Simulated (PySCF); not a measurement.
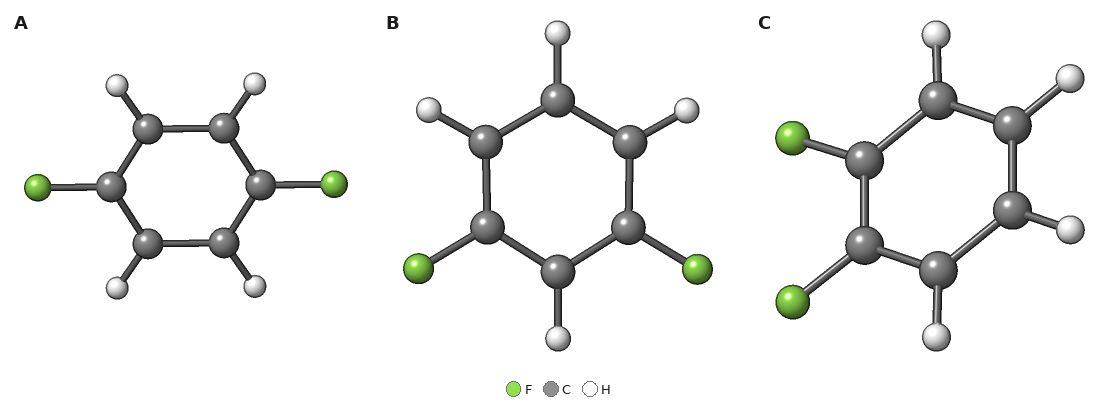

Simulated data, not a measurement (program: PySCF).

### Which panel belongs to which SMILES?
(1) Fc1ccc(F)cc1
(2) Fc1cccc(F)c1
(3) Fc1ccccc1F

A is (1), B is (2), C is (3).

Cost: 3 timed runs behind this (inputs of 12 atoms) took 3.5 to 3.8 min of wall time each, on 2 threads of various AMD EPYC and Intel Xeon processors. The hosts were shared with other jobs, which can slow a run.
